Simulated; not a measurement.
# TiBr2: a trial structure relaxed

Where does this trial cell of TiBr2 go when cell and atoms are let free?

Computed with an electronic-structure code (DFT PBE, scalar-relativistic, plane waves, PAW, unless a step's input says otherwise).

## (1) The starting structure

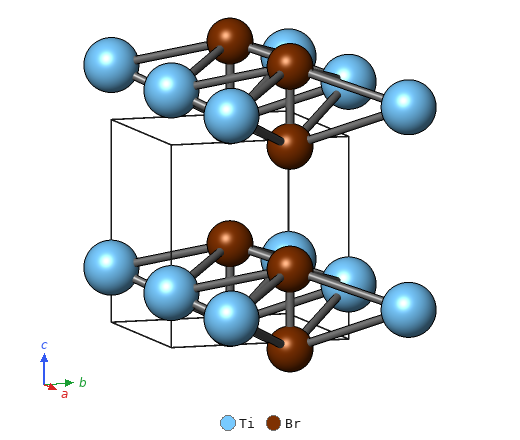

Start, viewed slightly off an axis; titanium blue, bromine brown. 2×1×2 cells are drawn. Atoms on the faces are drawn again on the opposite ones.

Structure file:

```
Ti Br
1.0
     4.25016    0.00000    0.00000
     0.00000    4.25016    0.00000
     0.00000    0.00000    4.65181
Ti Br
1 2
Direct
  0.00000 0.00000 0.26929
  0.50000 0.50000 0.42923
  0.50000 0.50000 0.03481
```

Recipe of the guess: random cell by space group and Wyckoff sites (P4mm, No. 99). Lengths come from tabulated atomic sizes and are only a guess.

## (2) The guess as it stands, on a coarse mesh

Contents of input.yaml:

```yaml
crystal:
  lattice:
    - [4.25016151, 0.0, 0.0]
    - [0.0, 4.25016151, 0.0]
    - [0.0, 0.0, 4.65181048]
  atoms:
    - { symbol: Ti, position: [0.0, 0.0, 0.26928896], spin: 1.0 }
    - { symbol: Br, position: [0.5, 0.5, 0.42923373] }
    - { symbol: Br, position: [0.5, 0.5, 0.0348137] }
basis:
  ecutwfc: 420
kpoints:
  mp_grid: { grid: [4, 4, 4] }
hamiltonian:
  xc: pbe
scf:
  occupations: { method: gaussian, width: 0.1 }
  lower_state_search: "off"
output:
  forces: true
  stress: true
  eigenvalues: true
  populations: true
magnetization:
  spin_polarized: true
```

Started as:

```sh
> dft run input.yaml --threads 1 --pin off --max-ram 2560MiB --backend cpu --events-out ev --progress --plain --runs-dir out
```

The program printed, shortened:

```text
Warning: RAYON_NUM_THREADS=1 ignored (pool sized by the plan → 1); use --threads N
[...]
Pseudopotentials: kind: paw
Pseudopotential: Ti, paw, valence charge 12, recommended cutoff 420 eV (normal), Ti.paw
Pseudopotential: Br, paw, valence charge 7, recommended cutoff 420 eV (normal), Br.paw
Functional definition: PBE
[...]
Crystal: 3 atoms, lattice volume = 84.030 Å³
Basis set: ecut = 420 eV, 1655 PW (Γ), exchange–correlation on 60×60×64 points (8 copies of the dense FFT grid, shifted against one another)
Bands: 18, of which v1, the nominal top of the filled ones, is band 13 counted from 1 (12 counted from 0)
Symmetry: 8 space group operations
Space group: P4mm (ITA 99), of the structure as read, at distance tolerance 4.4e-5 Å
[...]
E sigma→0 (E₀):  -8057.635275 eV
Entropy (-TS):   -0.020926 eV (-6.975 meV/atom)
Fermi energy:    7.480635 eV
[...]
--- Forces (eV/Å), atoms counted from 1 ---
  atom   1  Ti     0.00000000     0.00000000    -0.12594100
  atom   2  Br    -0.00000000     0.00000000    23.76982751
  atom   3  Br     0.00000000     0.00000000   -23.64388849
[...]
--- Stress (GPa, compression-positive) ---
       -1.895522       0.000000       0.000000
        0.000000      -1.895522       0.000000
        0.000000       0.000000      87.476943
  P = ⅓ Tr σ = 27.8953 GPa (278.953 kbar)
--- Band table (eV; the first three rows and the last of 36) ---
[... band rows left out ...]
[...]
--- Löwdin populations: 3 sites ---
  site symbol       q [e]    m [muB]
     0     Ti     11.7874     2.7132
     1     Br      6.8652    -0.0417
     2     Br      6.8981    -0.0467
  spilling = 0.017281 (of n_electrons = 26.000000)
```

It took 13 s on 1 thread of Arm Neoverse V2, shared host; peak memory 0.36 GiB.

By site:

| atom | moment in the atom's sphere (μB) | Löwdin electrons |
| --- | --- | --- |
| Ti1 | 2.13 | 11.79 |
| Br2 | -0.01 | 6.87 |
| Br3 | -0.01 | 6.90 |

The Löwdin counts miss 0.45 of the 26 electrons, which the atomic orbitals do not span, so they are no charges.

From the probe: pressure 27.9 GPa, largest force 23.77 eV/Å, gap on this mesh none (metal). A cheap, loose relaxation comes first.

(Continued in part 2 of 3.)
